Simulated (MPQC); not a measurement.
# doublet [SF2]−: a chain of runs

Aim: the energy (doublet [SF2]−, UKMLYP/pcseg-1), then a single-point energy (singlet SF2, KMLYP/aug-pcseg-0), then the energy (doublet [SF2]−, UKMLYP/aug-pcseg-0), then the energy (singlet SF2, KMLYP/aug-pcseg-1), then a single-point energy (doublet [SF2]−, UKMLYP/aug-pcseg-1), then the energy (singlet SF2, KMLYP/aug-pcseg-2), then a single-point energy (doublet [SF2]−, UKMLYP/aug-pcseg-2) of F2S. 

The calculation is run with MPQC 2.3.1.

1 further run of the same task is left out (set aside as unsound or not needed).

**1. The molecule**

[SF2]− has 3 atoms, charge -1, and is taken as a doublet. As SMILES of the parent species, `FSF`. The coordinates come from a GFN2-xTB relaxation. That shape belongs to the parent species and isn't relaxed for this state.

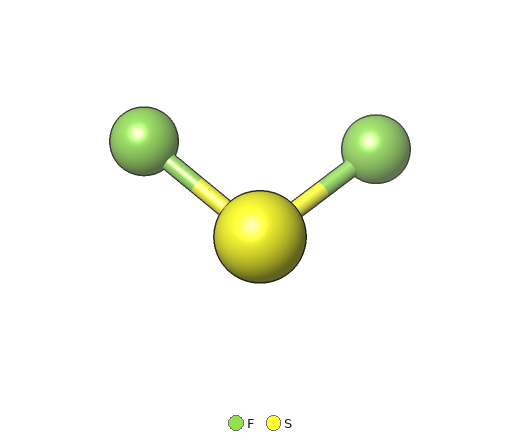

Viewed from a chosen angle; fluorine green, sulfur yellow.

**2. A single-point energy at UKMLYP/pcseg-1 (run 1)**

job.in

```
% emacs should use -*- KeyVal -*- mode
molecule<Molecule>: (
    symmetry = c1
    unit = angstrom
    { atoms geometry } = {
        F  [ 0.454740 1.131520 0.375070 ]
        S  [ -0.626960 0.131720 -0.328340 ]
        F  [ 0.172220 -1.263230 -0.046730 ]
    }
)
basis<GaussianBasisSet>: (
    name = "pcseg-1"
    molecule = $:molecule
    basisdir = "."
    puream = yes
)
mpqc: (
    checkpoint = no
    savestate = no
    restart = no
    do_energy = yes
    do_gradient = no
    optimize = no
    mole<UKS>: (
        molecule = $:molecule
        basis = $:basis
        total_charge = -1
        multiplicity = 2
        memory = 1000000000
        print_evals = yes
        print_npa = yes
        maxiter = 70
        value_accuracy = 1e-08
        functional<StdDenFunctional>: ( name = "KMLYP" )
        integrator<RadialAngularIntegrator>: ( grid = fine )
        guess_wavefunction<ExtendedHuckelWfn>: (
            molecule = $:molecule
            total_charge = -1
            multiplicity = 2
            basis<GaussianBasisSet>: (
                name = "STO-3G"
                molecule = $:molecule
            )
        )
    )
)
```

The basis set pcseg-1 is read from a file made from the Basis Set Exchange's data (not shown).

The run is started by

```sh
$ mpqc -o job.out job.in
```

Log:

```text
MPQC: Massively Parallel Quantum Chemistry
[...]
  USCF::init: total charge = -1
[...]
  Integrated electron density error = 0.000164298412
  iter     1 energy = -591.0900156449 delta = 2.26867e-01
  Integrated electron density error = 0.002975244441
  iter     2 energy = -596.3945080344 delta = 8.33422e-02
[...]
  Integrated electron density error = 0.000005424646
  iter    38 energy = -596.9985522991 delta = 6.76025e-08
  Integrated electron density error = 0.000005424645
  iter    39 energy = -596.9985522992 delta = 1.81477e-08
  Integrated electron density error = 0.000005424644
  iter    40 energy = -596.9985522992 delta = 1.57354e-08
  Integrated electron density error = 0.000005424638
  iter    41 energy = -596.9985522988 delta = 4.77934e-08
[...]
  <S^2>      = 0.753330
  total scf energy = -596.9985522988
Value of the MolecularEnergy: -596.9985522988
[...]
        symmetry = c1
[...]
        nbasis = 46
[...]
      nalpha = 18
      nbeta = 17
[...]
```

Run time: 18 s. Hardware: 1 thread of Arm Neoverse V1, shared host; peak memory 0.21 GiB.

**3. Singlet neutral SF2: a single-point energy at KMLYP/aug-pcseg-0 (run 2)**

Edit job.in of step 2 so:

```diff
@@ -11,3 +11,3 @@
 basis<GaussianBasisSet>: (
-    name = "pcseg-1"
+    name = "aug-pcseg-0"
     molecule = $:molecule
@@ -23,7 +23,6 @@
     optimize = no
-    mole<UKS>: (
+    mole<CLKS>: (
         molecule = $:molecule
         basis = $:basis
-        total_charge = -1
-        multiplicity = 2
+        total_charge = 0
         memory = 1000000000
@@ -37,4 +36,4 @@
             molecule = $:molecule
-            total_charge = -1
-            multiplicity = 2
+            total_charge = 0
+            multiplicity = 1
             basis<GaussianBasisSet>: (
```

The basis set aug-pcseg-0 is read from a file made from the Basis Set Exchange's data (not shown).

The run is started by

```sh
$ mpqc -o job.out job.in
```

Log:

```text
MPQC: Massively Parallel Quantum Chemistry
[...]
  CLSCF::init: total charge = 0
[...]
  nbasis = 43
[...]
  Integrated electron density error = -0.000283116485
  iter     1 energy = -589.8118408876 delta = 2.23702e-01
  Integrated electron density error = 0.001451211181
  iter     2 energy = -595.0685553001 delta = 1.01505e-01
[...]
  Integrated electron density error = 0.000002564175
  iter    11 energy = -596.0232755040 delta = 5.08188e-07
  Integrated electron density error = 0.000002564157
  iter    12 energy = -596.0232755040 delta = 2.53908e-07
  Integrated electron density error = 0.000002564157
  iter    13 energy = -596.0232755040 delta = 2.03999e-08
  Integrated electron density error = 0.000002564157
  iter    14 energy = -596.0232755040 delta = 1.43254e-08
[...]
  LUMO is    18   A =  -0.069744
  total scf energy = -596.0232755040
Value of the MolecularEnergy: -596.0232755040
[...]
        symmetry = c1
[...]
```

It took 3.6 s on 1 thread of Arm Neoverse V1, shared host; peak memory 0.22 GiB.

Runs 3 to 6 aren't shown in full; the table further down has their settings and results.

**4. The energy at UKMLYP/aug-pcseg-2 (run 7)**

Edit job.in of step 3 so:

```diff
@@ -11,3 +11,3 @@
 basis<GaussianBasisSet>: (
-    name = "aug-pcseg-0"
+    name = "aug-pcseg-2"
     molecule = $:molecule
@@ -23,6 +23,7 @@
     optimize = no
-    mole<CLKS>: (
+    mole<UKS>: (
         molecule = $:molecule
         basis = $:basis
-        total_charge = 0
+        total_charge = -1
+        multiplicity = 2
         memory = 1000000000
@@ -36,4 +37,4 @@
             molecule = $:molecule
-            total_charge = 0
-            multiplicity = 1
+            total_charge = -1
+            multiplicity = 2
             basis<GaussianBasisSet>: (
```

The basis set aug-pcseg-2 is read from a file made from the Basis Set Exchange's data (not shown).

The run is started by

```sh
$ mpqc -o job.out job.in
```

Log:

```text
MPQC: Massively Parallel Quantum Chemistry
[...]
  USCF::init: total charge = -1
[...]
  Integrated electron density error = -0.000962608564
  iter     1 energy = -591.3198932708 delta = 6.47726e-02
  Integrated electron density error = 0.000863750621
  iter     2 energy = -596.9204922694 delta = 3.08897e-02
[...]
  Integrated electron density error = 0.000000036563
  iter    51 energy = -597.2041895206 delta = 1.83180e-08
  Integrated electron density error = 0.000000036564
  iter    52 energy = -597.2041895206 delta = 1.52499e-08
  Integrated electron density error = 0.000000036563
  iter    53 energy = -597.2041895206 delta = 1.31474e-08
  Integrated electron density error = 0.000000036563
  iter    54 energy = -597.2041895206 delta = 1.09484e-08
[...]
  <S^2>      = 0.753719
  total scf energy = -597.2041895206
Value of the MolecularEnergy: -597.2041895206
[...]
        symmetry = c1
[...]
        nbasis = 142
[...]
      nalpha = 18
      nbeta = 17
[...]
```

It took 6.3 min on 1 thread of Arm Neoverse V1, shared host; peak memory 0.55 GiB.

**5. Overview of the runs**

```csv
run,level,partner,energy (Eh),⟨S²⟩,wall time
1,UKMLYP/pcseg-1,anion,-596.998552,0.753,18 s
2,KMLYP/aug-pcseg-0,base,-596.023276,–,3.6 s
3,UKMLYP/aug-pcseg-0,anion,-596.047756,0.753,20 s
4,KMLYP/aug-pcseg-1,base,-597.017248,–,16 s
5,UKMLYP/aug-pcseg-1,anion,-597.029936,0.753,53 s
6,KMLYP/aug-pcseg-2,base,-597.191885,–,75 s
7,UKMLYP/aug-pcseg-2,anion,-597.204190,0.754,6.3 min
```

**6. What came out**

```
                                                            quantity          value
                             run 7, UKMLYP/aug-pcseg-2: total energy  -597.20419 Eh
                                     run 7, UKMLYP/aug-pcseg-2: ⟨S²⟩          0.754
vertical electron affinity (to the doublet anion), KMLYP/aug-pcseg-0       0.666 eV
vertical electron affinity (to the doublet anion), KMLYP/aug-pcseg-1       0.345 eV
vertical electron affinity (to the doublet anion), KMLYP/aug-pcseg-2       0.335 eV
```

What this shows: At KMLYP/aug-pcseg-0: at fixed nuclei the extra electron is bound by 0.67 eV (64.3 kJ/mol). At KMLYP/aug-pcseg-1: at fixed nuclei the extra electron is bound by 0.35 eV (33.3 kJ/mol). At KMLYP/aug-pcseg-2: at fixed nuclei the extra electron is bound by 0.33 eV (7.7 kcal/mol). All runs together took 9.4 min, the longest 6.3 min.
